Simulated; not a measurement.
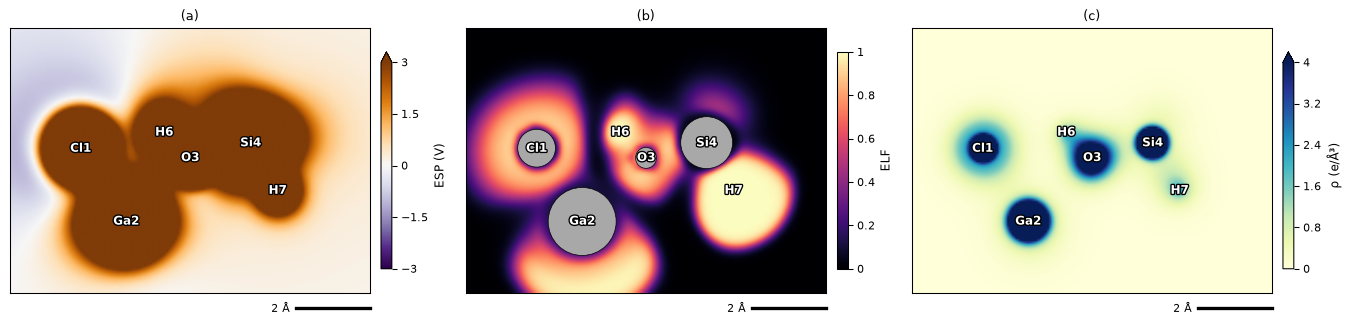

ClGaH$_{4}$OSi. (a) electrostatic potential; (b) ELF; (c) total electron density on the plane of atoms Si4, O3 and H6. Grey discs cover the atomic cores in the ELF map.

Geometry: B3LYP-D3(BJ)/def2-SVP.

Method: unnamed code, isolated molecule in a Gaussian basis; Kohn-Sham density functional theory, functional PBE0.

The calculation's input:

```
basis:
  gaussian: {orbitals: def2-TZVPD}
crystal:
  periodic: [false, false, false]
  atoms:
    - symbol: Cl
      position_ang: [-1.250938, -2.745399, -0.890016]
    - symbol: Ga
      position_ang: [0.436566, -1.556692, -1.965258]
    - symbol: O
      position_ang: [-0.361679, 0.016039, -0.294869]
    - symbol: Si
      position_ang: [-0.248605, 1.530275, 0.440937]
    - symbol: H
      position_ang: [-1.534104, 2.272733, 0.317448]
    - symbol: H
      position_ang: [-1.010718, -0.651341, 0.006052]
    - symbol: H
      position_ang: [0.832270, 2.236673, -0.290978]
    - symbol: H
      position_ang: [0.102329, 1.390972, 1.881945]
hamiltonian: {xc: pbe0}
output: {forces: true, orbitals: {seedname: orbitals}}
```

Launched as:

```sh
dft run input.yaml --threads 2 --pin off --max-ram 4350MiB --events-out events.jsonl --progress --plain --runs-dir runs
```

**What does the map show?**

Atoms in the plane: Cl, Ga, O, Si and H.
Si–O (1.69 Å): ρ is about 1.1 e/Å³ halfway; the ELF peaks at about 0.90 between the atoms, as expected for a shared but strongly polarised pair.
Ga–Cl (2.33 Å): ρ is about 0.52 e/Å³ halfway, with its minimum of 0.46 e/Å³ about 1.0 Å from Ga; the ELF peaks at about 0.85 in the valence shell of Cl, 0.8 Å from its nucleus, and is about 0.55 at the midpoint.
O–H (0.98 Å): ρ is about 3.7 e/Å³ halfway; the ELF climbs to about 1 towards the hydrogen, as it does in any bond to H; a covalent bond by its length.
Si–H (1.48 Å): ρ is about 0.83 e/Å³ halfway; the ELF climbs to about 1 towards the hydrogen.
The ELF also peaks beside Cl1, away from the bonds: lone-pair regions.
Outside the dense part of the molecule the potential is most negative (−1.1 V) near Cl1.

Run time: the run behind this (8 atoms in its input) took 11 s of wall time on 2 threads of AMD EPYC 7R43 (Zen 3). The host was shared, so the time is rough. The program was a development build.
